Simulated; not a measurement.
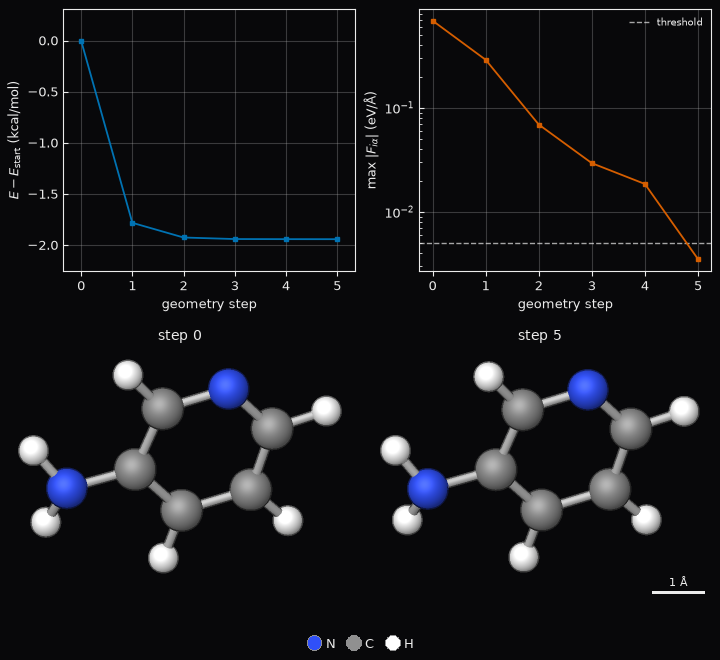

First and last geometry of a relaxation of C5H6N2, with the history of the run. The picture is a ball-and-stick view, seen at a tilt.

The start comes from PBE-D4/def2-SVP.

Theory: RKS PBE0-D4/def2-TZVP.

The input:
```yaml
crystal:
  periodic: [false, false, false]
  atoms:
    - {symbol: N, position_ang: [0.378123, -1.150328, 1.821792]}
    - {symbol: C, position_ang: [0.125342, -0.366434, 0.712635]}
    - {symbol: C, position_ang: [0.276447, -0.856526, -0.605244]}
    - {symbol: C, position_ang: [0.055275, 0.007279, -1.682357]}
    - {symbol: C, position_ang: [-0.312861, 1.339153, -1.428909]}
    - {symbol: N, position_ang: [-0.466860, 1.819622, -0.184280]}
    - {symbol: C, position_ang: [-0.255761, 0.996935, 0.844488]}
    - {symbol: H, position_ang: [0.352633, -2.162403, 1.699926]}
    - {symbol: H, position_ang: [-0.002646, -0.831426, 2.712903]}
    - {symbol: H, position_ang: [0.567084, -1.906070, -0.773488]}
    - {symbol: H, position_ang: [0.167134, -0.353729, -2.716470]}
    - {symbol: H, position_ang: [-0.494159, 2.042912, -2.260261]}
    - {symbol: H, position_ang: [-0.389741, 1.421005, 1.859265]}
basis:
  gaussian: {orbitals: def2-TZVP}
hamiltonian: {xc: pbe0, dispersion: d4}
relax: {f_tol: 0.005, max_steps: 150}
```

Run as
```bash
dft run in.yaml --threads 2 --pin off --events-out ev --progress --plain --max-ram 32768MiB --backend cuda --devices 0, --max-vram 18GiB
```

### What do the curves and the structures tell?

It converged. The atom that moves furthest after the best rigid fit is H8 (0.056 Å). By element the largest moves are H 0.056 Å, N 0.027 Å, C 0.025 Å. Some distances before and after: C2–C7 1.422 → 1.399 Å, C2–C3 1.414 → 1.393 Å, C7–H13 1.108 → 1.089 Å, C4–C5 1.405 → 1.386 Å. Over 5 geometry steps the energy falls by 1.94 kcal/mol. The largest force component goes from 0.69 to 0.0035 eV/Å.

The PBE0-D4/def2-TZVP relaxation behind this (13 atoms in its input) took 16 s of wall time on one NVIDIA H100 GPU, with 2 threads of AMD EPYC 7R13. The host and GPU were shared, and the program was a development build.
